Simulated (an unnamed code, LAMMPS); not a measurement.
# Glassy Ca3Al2Si3O12 (120 atoms) in motion, part 3 of 3

Aim: follow glassy Ca3Al2Si3O12 (120 atoms) for a short time with forces from DFT, then look at structure and electrons in the last frame.

unnamed code; Kohn-Sham DFT, PBE, PAW (set soft_2), plane waves.

The cell: 12 Al, 18 Ca, 72 O and 18 Si. The quench rate of 10 K/ps is many orders above laboratory rates. The network of bonds at the start is that of the classical potential that made the cell. The Brillouin zone is sampled at Γ only, in a cell whose shortest periodic width is 12 Å.

So far, density (g/cm³): step 5 (distances and neighbours late in the run) 2.83.

## Step 6: Single point at the last frame

The last frame is solved once more, with the analyses that the dynamics left out.

The input, input.yaml:

```yaml
crystal:
  lattice:
    - [11.66705, 0.0, 0.0]
    - [0.0, 11.66705, 0.0]
    - [0.0, 0.0, 11.66705]
  atoms:
    - { symbol: Al, position: [0.13552, 0.8228, 0.66733] }
    - { symbol: Al, position: [0.4017, 0.88748, 0.32213] }
    - { symbol: Al, position: [0.01912, 0.94039, 0.89716] }
    - { symbol: Al, position: [0.59944, 0.30216, 0.49064] }
    - { symbol: Al, position: [0.7576, 0.19628, 0.92137] }
    - { symbol: Al, position: [0.17589, 0.37308, 0.10574] }
    - { symbol: Al, position: [0.82965, 0.56773, 0.71441] }
    - { symbol: Al, position: [0.27171, 0.65947, 0.24115] }
    - { symbol: Al, position: [0.65374, 0.40743, 0.01731] }
    - { symbol: Al, position: [0.5225, 0.4955, 0.42389] }
    - { symbol: Al, position: [0.61932, 0.70648, 0.70735] }
    - { symbol: Al, position: [0.99226, 0.30509, 0.29015] }
    - { symbol: Ca, position: [0.28486, 0.63339, 0.51275] }
    - { symbol: Ca, position: [0.56648, 0.99539, 0.94445] }
    - { symbol: Ca, position: [0.32682, 0.95802, 0.80486] }
    - { symbol: Ca, position: [0.50999, 0.70019, 0.05182] }
    - { symbol: Ca, position: [0.0583, 0.46016, 0.62667] }
    - { symbol: Ca, position: [0.82623, 0.00347, 0.69632] }
    - { symbol: Ca, position: [0.3049, 0.2844, 0.6253] }
    - { symbol: Ca, position: [0.31862, 0.21997, 0.90558] }
    - { symbol: Ca, position: [0.85448, 0.00035, 0.12372] }
    - { symbol: Ca, position: [0.93098, 0.88903, 0.39721] }
    - { symbol: Ca, position: [0.99718, 0.40202, 0.90369] }
    - { symbol: Ca, position: [0.09695, 0.6819, 0.9168] }
    - { symbol: Ca, position: [0.02572, 0.60591, 0.23239] }
    - { symbol: Ca, position: [0.67202, 0.03906, 0.38568] }
    - { symbol: Ca, position: [0.55367, 0.43468, 0.73611] }
    - { symbol: Ca, position: [0.14569, 0.08778, 0.30248] }
    - { symbol: Ca, position: [0.82711, 0.50727, 0.37893] }
    - { symbol: Ca, position: [0.39738, 0.25742, 0.29619] }
    - { symbol: O, position: [0.33227, 0.36982, 0.11443] }
    - { symbol: O, position: [0.69558, 0.7753, 0.80494] }
    - { symbol: O, position: [0.35016, 0.74974, 0.30681] }
    - { symbol: O, position: [0.48196, 0.63953, 0.75222] }
    - { symbol: O, position: [0.28131, 0.15137, 0.50131] }
    - { symbol: O, position: [0.46634, 0.4026, 0.51763] }
    - { symbol: O, position: [0.40616, 0.0001, 0.62149] }
    - { symbol: O, position: [0.89285, 0.66623, 0.80954] }
    - { symbol: O, position: [0.81442, 0.62694, 0.19266] }
    - { symbol: O, position: [0.60506, 0.02678, 0.73979] }
    - { symbol: O, position: [0.07114, 0.91366, 0.24052] }
    - { symbol: O, position: [0.19281, 0.94612, 0.60078] }
    - { symbol: O, position: [0.8112, 0.86369, 0.26668] }
    - { symbol: O, position: [0.43926, 0.82646, 0.87648] }
    - { symbol: O, position: [0.29491, 0.64023, 0.87912] }
    - { symbol: O, position: [0.03146, 0.04453, 0.00903] }
    - { symbol: O, position: [0.20714, 0.31692, 0.31999] }
    - { symbol: O, position: [0.23256, 0.9383, 0.07375] }
    - { symbol: O, position: [0.03191, 0.41139, 0.40983] }
    - { symbol: O, position: [0.72777, 0.52839, 0.00382] }
    - { symbol: O, position: [0.57617, 0.13989, 0.53749] }
    - { symbol: O, position: [0.98436, 0.70754, 0.39233] }
    - { symbol: O, position: [0.66447, 0.30535, 0.12694] }
    - { symbol: O, position: [0.67389, 0.32604, 0.89096] }
    - { symbol: O, position: [0.77478, 0.1235, 0.23369] }
    - { symbol: O, position: [0.86356, 0.42145, 0.73546] }
    - { symbol: O, position: [0.0463, 0.40661, 0.19505] }
    - { symbol: O, position: [0.96823, 0.55972, 0.03613] }
    - { symbol: O, position: [0.68685, 0.34464, 0.63284] }
    - { symbol: O, position: [0.11943, 0.84088, 0.81039] }
    - { symbol: O, position: [0.29781, 0.77506, 0.70252] }
    - { symbol: O, position: [0.22439, 0.44588, 0.51997] }
    - { symbol: O, position: [0.02453, 0.83069, 0.02549] }
    - { symbol: O, position: [0.8175, 0.7264, 0.99175] }
    - { symbol: O, position: [0.17047, 0.72082, 0.14485] }
    - { symbol: O, position: [0.01501, 0.04347, 0.79269] }
    - { symbol: O, position: [0.21254, 0.54665, 0.32216] }
    - { symbol: O, position: [0.32674, 0.41538, 0.80787] }
    - { symbol: O, position: [0.46889, 0.44786, 0.28045] }
    - { symbol: O, position: [0.66287, 0.44045, 0.43094] }
    - { symbol: O, position: [0.91758, 0.24099, 0.97763] }
    - { symbol: O, position: [0.44712, 0.19923, 0.73527] }
    - { symbol: O, position: [0.71677, 0.08389, 0.99045] }
    - { symbol: O, position: [0.79865, 0.19177, 0.7694] }
    - { symbol: O, position: [0.60784, 0.75727, 0.57281] }
    - { symbol: O, position: [0.98194, 0.82749, 0.58684] }
    - { symbol: O, position: [0.89501, 0.58774, 0.57009] }
    - { symbol: O, position: [0.20894, 0.14186, 0.7915] }
    [... 36 atom lines left out ...]
    - { symbol: Si, position: [0.99054, 0.69469, 0.53754] }
    - { symbol: Si, position: [0.08506, 0.15707, 0.73503] }
    - { symbol: Si, position: [0.35347, 0.00591, 0.11154] }
    - { symbol: Si, position: [0.57289, 0.74861, 0.44471] }
    - { symbol: Si, position: [0.42313, 0.46772, 0.14446] }
    - { symbol: Si, position: [0.72884, 0.75311, 0.23892] }
kpoints:
  mp_grid: { grid: [1, 1, 1] }
hamiltonian:
  xc: pbe
scf:
  occupations: { method: fixed }
output:
  forces: true
  stress: true
  populations: intrinsic
  dos:
    method: { smearing: { sigma: 0.15 } }
    de: 0.1
    projected: { site_lists: { Al: [Al], Ca: [Ca], O: [O], Si: [Si] } }
  eigenvalues: true
  write_density: true
  write_potential: true
  volumetric_format: npy
  elf: true
```

Started as:

```
$ dft run input.yaml --threads 4 --pin off --max-ram 8192MiB --backend cpu --events-out ev --progress --plain --runs-dir out
```

Numbers of over 12 decimals in the logs are rounded to 6 here.

The program printed:

```text
[...]
Crystal: 120 atoms, lattice volume = 1588.119 Å³
Basis set: ecut = 420 eV, 31103 PW (Γ), exchange–correlation on 160×160×160 points (8 copies of the dense FFT grid, shifted against one another)
Bands: 480, of which v1, the nominal top of the filled ones, is band 360 counted from 1 (359 counted from 0)
Symmetry: 1 space group operations
[...]
k-points: 1
[...]
SCF iter   1: F=—  HF=-91611.351450 eV  |F-HF|=—  |Δ(HF+E_count)|=         —  Δρ=2.20e-3  dr2=1.17e-1  ethr=1.77e-3  ⟨swp⟩=5.0  Hψ=1716  notcnv=0  defer=118
[...]
SCF iter   9: F=-91611.339298 eV  HF=-91611.339298 eV  |F-HF|=3.76e-8  |Δ(HF+E_count)|=   5.03e-9  Δρ=2.22e-6  dr2=7.99e-8  ethr=1.39e-11  ⟨swp⟩=21.0  Hψ=4812  notcnv=0
SCF 1 converged in 9 iterations: F = -91611.339298 eV  dr2 = 7.99e-8
[...]
SCF converged after 9 iterations
Free energy (F): -91611.339298 eV
[...]
Internal energy: -91611.339298 eV  (E = F + TS)
E sigma→0 (E₀):  -91611.339298 eV
Fermi energy:    5.481042 eV
[...]
--- Forces (eV/Å), atoms counted from 1 ---
  atom   1  Al     0.64341699     0.15286950    -1.31902015
  atom   2  Al    -0.29454098    -0.11817169    -0.05901169
  atom   3  Al     0.77973714    -1.27538155    -0.19766801
  atom   4  Al     1.56316656     0.86549670     0.96109258
  atom   5  Al     2.22233598     4.28072045    -1.94579260
  atom   6  Al    -0.29431785     0.62587808     1.59546815
  atom   7  Al    -0.95245729    -1.27121893    -1.35178034
  atom   8  Al    -1.70602534    -1.34529017    -2.20999410
  atom   9  Al    -1.47678646    -2.14431829     0.07283298
  atom  10  Al     1.07554722     0.74354629    -2.74385410
  atom  11  Al    -1.12385362    -3.66809393    -0.82572121
  atom  12  Al    -1.05097513    -1.26757990     0.40980176
  atom  13  Ca     1.07692327     0.11852626    -0.14805103
  atom  14  Ca     0.45174178    -0.54962122    -0.93678360
[...]
atom 119  Si     0.85717696     0.33072436     0.63934332
  atom 120  Si     1.01780640    -0.08654401    -0.89205672
  max |Σ_I F_I| component: 1.51e-4 eV/Å
--- Stress (GPa, compression-positive) ---
        0.385554      -1.994231       0.134840
       -1.994240       2.495673      -0.662577
        0.134844      -0.662572       1.321375
  P = ⅓ Tr σ = 1.4009 GPa (14.009 kbar)
--- Band table (eV) ---
[...]
--- intrinsic populations: 120 sites ---
  site symbol       q [e]
     0     Al      1.7890
     1     Al      1.7131
     2     Al      1.7904
[...]
119     Si      2.4358
  spilling = -0.000000 (of n_electrons = 720.000000)
```

It took 39 s on 4 threads of Arm Neoverse V1, shared host; peak memory 2.3 GiB.

Numbers from this run:

| Item | Value |
| --- | --- |
| free energy | -91611.3393 eV |
| free energy per atom | -763.4278 eV/atom |
| SCF cycles | 9 |
| pressure | 1.401 GPa |
| r.m.s. force component | 1.31 eV/Å |
| longest force | 5.635 eV/Å |
| Fermi energy | 5.481 eV |
| gap (highest filled to lowest empty level) | 3.018 eV |

Neighbours are counted within 3.12 Å (O-Ca), 2.12 Å (O-Si), 2.38 Å (O-Al), the cutoffs taken from the dynamics.

Length of the force by element and coordination:

```tsv
element	coordination	atoms	mean length of the force (eV/Å)	spread	least	most
Al	all	12	2.39	1.23	0.323	5.20
Al	4	8	2.75	1.37	0.323	5.20
Al	5	4	1.68	0.220	1.48	2.03
Ca	all	18	1.16	0.437	0.417	2.16
Ca	4	2	1.39	0.209	1.18	1.59
Ca	5	1	1.64	0	1.64	1.64
Ca	6	5	1.07	0.364	0.581	1.70
Ca	7	9	1.11	0.503	0.417	2.16
Ca	8	1	1.05	0	1.05	1.05
O	all	72	1.88	0.971	0.426	4.72
O	2	10	1.83	0.705	0.901	3.16
O	3	31	1.97	1.18	0.589	4.72
O	4	30	1.83	0.802	0.426	3.78
O	5	1	1.36	0	1.36	1.36
Si	all	18	2.87	1.32	1.12	5.63
```

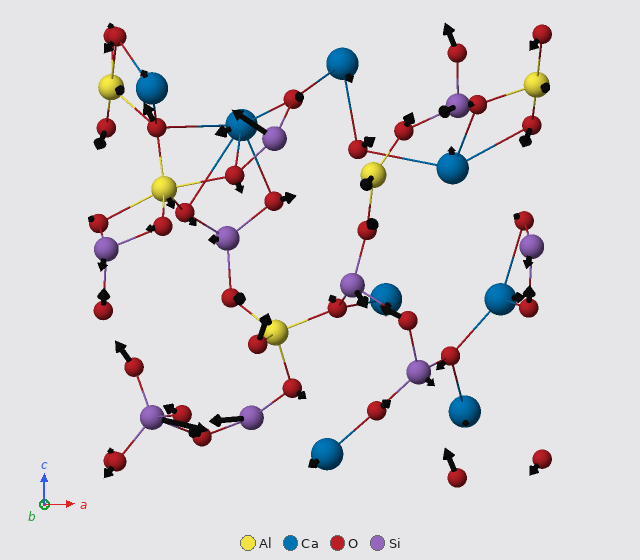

Forces as arrows; the longest in the cell is 5.63 eV/Å. Drawn is a slice 4 Å thick, seen along the normal of the ac plane. Bonds to atoms that aren't drawn are left out.

Intrinsic-atomic-orbital charges by element and coordination:

```tsv
element	coordination	atoms	mean charge (e)	spread	least	most
Al	all	12	1.23	0.0374	1.18	1.31
Al	4	8	1.25	0.0306	1.22	1.31
Al	5	4	1.20	0.0145	1.18	1.21
Ca	all	18	1.77	0.0158	1.74	1.81
Ca	4	2	1.79	0.0155	1.77	1.81
Ca	5	1	1.76	0	1.76	1.76
Ca	6	5	1.78	0.0159	1.76	1.81
Ca	7	9	1.77	0.0133	1.74	1.78
Ca	8	1	1.79	0	1.79	1.79
O	all	72	-1.05	0.101	-1.28	-0.874
O	2	10	-0.946	0.0723	-1.15	-0.874
O	3	31	-1.03	0.0823	-1.28	-0.916
O	4	30	-1.10	0.0947	-1.26	-0.981
O	5	1	-1.06	0	-1.06	-1.06
Si	all	18	1.59	0.0512	1.49	1.69
```

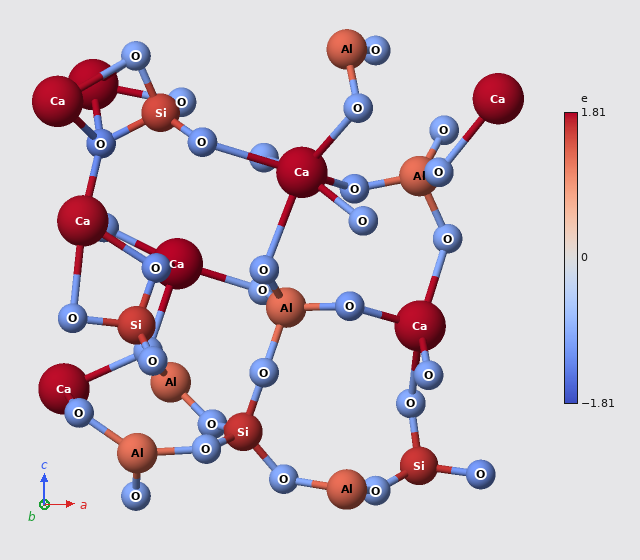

Atoms coloured by intrinsic-atomic-orbital charge. Drawn is a slice 4 Å thick, seen along the normal of the ac plane.

Density of states as counts of states in windows of 1 eV (from the Fermi level), total and the larger projections:

```tsv
from (eV)	to (eV)	total	O p	Si p
-10	-9	1.1	0.8	0.1
-9	-8	6.1	4.1	0.2
-8	-7	21.0	14.3	0.8
-7	-6	20.9	15.3	1.7
-6	-5	43.6	33.3	4.7
-5	-4	60.3	48.6	4.8
-4	-3	78.0	68.4	2.5
-3	-2	92.5	85.8	1.2
-2	-1	77.2	73.1	0.7
-1	0	30.7	29.4	0.2
0	1	0.8	0.7	0.0
1	2	0.0	0.0	0.0
2	3	1.2	0.0	0.0
3	4	1.3	0.1	0.0
4	5	26.3	2.1	1.8
```

With fixed occupations the program's Fermi level is the highest filled level; weight inside the gap is the broadening of levels at its edges.

Between -26 and -10 eV lie 252 more states.

The stored curve holds about 684 of the 720 electrons; the rest, give or take the few that broadening carries across the Fermi level, lie in deeper levels below its range.

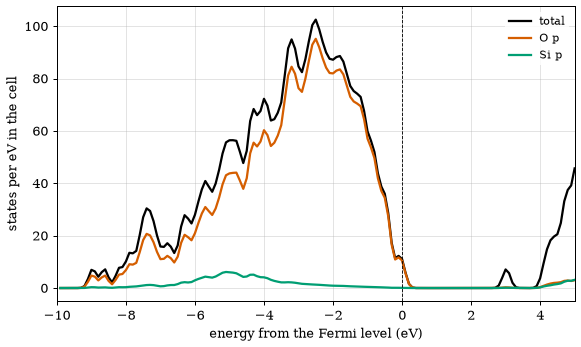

Total and projected density of states, with the broadening of the input.

The levels nearest the highest filled one (over half full), pooled over k-points and spins:

```tsv
level less the highest filled one (eV)	occupation
-0.533	2
-0.467	2
-0.395	2
-0.375	2
-0.130	2
0	2
3.02	0
4.13	0
4.27	0
4.36	0
4.46	0
4.56	0
```

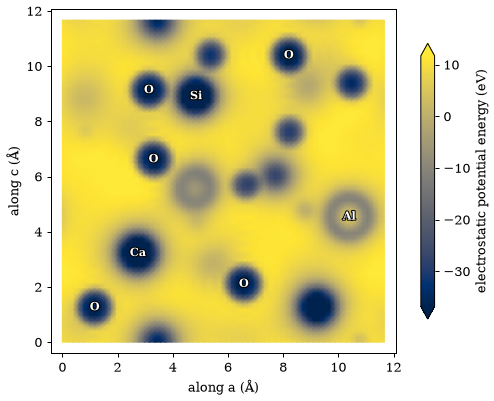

Electrostatic potential energy in the ac plane at fractional y = 0.411, with atoms of Al and Ca and O and Si within 0.2 Å of it. With pseudopotentials it is smooth inside the atoms' cores, unlike the true potential. The map starts off the cell's origin, so that atoms lie inside it.

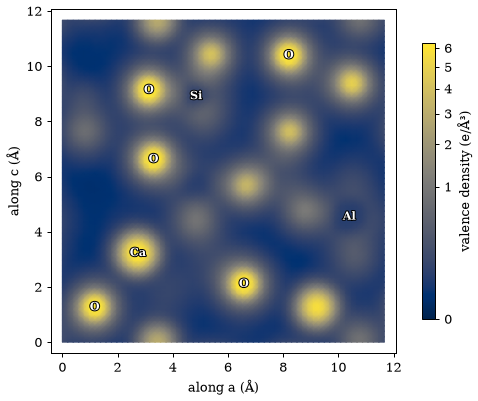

Valence density in the ac plane at fractional y = 0.411, with atoms of Al and Ca and O and Si within 0.2 Å of it. It is the smooth field of the valence electrons, not physical close to the nuclei. The map starts off the cell's origin, so that atoms lie inside it. The colour scale is stretched toward low values.

Mean intrinsic-atomic-orbital charges: Al +1.23, Ca +1.77, O -1.05, Si +1.59 e.

Local excerpt of 11 atoms (numbers count through the whole input) about O73, whose charge lies farthest from its element's mean; x, y, z are measured from there.

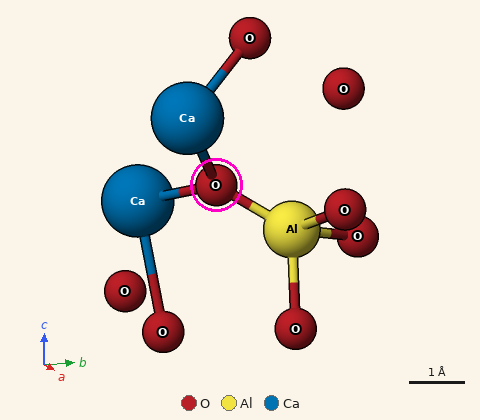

The atoms of the table, within 3.3 Å (arrows a, b, c point along x, y, z); some may hide others; the central atom is ringed.

```tsv
atom	x	y	z	distance (Å)	bonds	intrinsic-atomic-orbital charge (e)	Fx	Fy	Fz (eV/Å)
O73	0.00	0.00	0.00	0.00	3	-1.28	-0.39	-2.89	1.40
Al5	0.48	1.31	-0.81	1.61	4	1.22	2.22	4.28	-1.95
Ca14	-1.75	-1.03	-0.54	2.10	4	1.77	0.45	-0.55	-0.94
Ca21	1.61	-0.97	1.55	2.44	7	1.77	0.06	0.39	-0.56
O55	0.68	0.46	2.84	2.95	3	-1.22	-1.08	-0.33	0.71
O71	2.34	1.83	-0.15	2.98	3	-1.01	0.01	-0.66	0.16
O74	0.96	1.26	-2.58	3.02	3	-1.00	0.44	-0.68	-0.33
O54	-0.50	2.83	-1.16	3.10	3	-1.03	-0.34	-0.09	0.94
O53	-0.61	2.58	1.59	3.10	2	-0.92	0.26	-0.23	0.87
O40	-1.30	-0.67	-2.92	3.27	3	-1.11	1.37	-1.10	1.10
O102	1.87	-2.23	-1.58	3.31	3	-1.01	-0.48	-0.41	0.07
```

The column of bonds counts only the pairs O-Ca within 3.12 Å, O-Si within 2.12 Å, O-Al within 2.38 Å; other neighbours, such as metal atoms beside each other in a compound, aren't counted, and periodic images can show an atom twice.

## Step 7: Summary of results

- mean temperature, second half: 872.3 K
- temperature swing, second half: 44.67 K
- free energy per atom: -763.4278 eV/atom
- pressure: 1.401 GPa
- r.m.s. force component: 1.31 eV/Å
- gap (highest filled to lowest empty level): 3.018 eV
- wall time of the 3 DFT runs: 49 min

In words: Over the second half of 178 fs the temperature averages 872 K with swings of 45 K r.m.s. The count of bonds goes from 236 in the first frame to 238 in the last, by one set of cutoffs: 6 pairs passed out of them and 8 came within. The run spans 0.18 ps, too short for its means to be equilibrium values. Counting bonds as in the table, 67 % of Al atoms have 4, 50 % of Ca atoms have 7, 43 % of O atoms have 3 and all Si atoms have 4 bonded neighbours. 72 % of the oxygens bridge two formers (Si and Al) and 28 % are non-bridging. The highest filled and lowest empty levels differ by 3.02 eV (at Γ alone); a semilocal functional tends to put such gaps too low. In a disordered cell it changes from sample to sample, and tail or defect levels can set it.

Caveats: The network of bonds at the start is that of the classical potential that made the cell; in DFT 6 of its 236 bonded pairs passed out of the cutoffs and 8 came within them. The pressure of a single frame lacks the kinetic term, about 0.91 GPa here.

[Logs are printed without paths, hosts, clocks, repeated set-up lines and the standing remarks that a program may print on its own settings, such as how far it seeks lower states.]

[Hosts, paths, dates, database ids (printed as entryN), source tags and the programs' standing remarks are cut or masked in the printed files.]
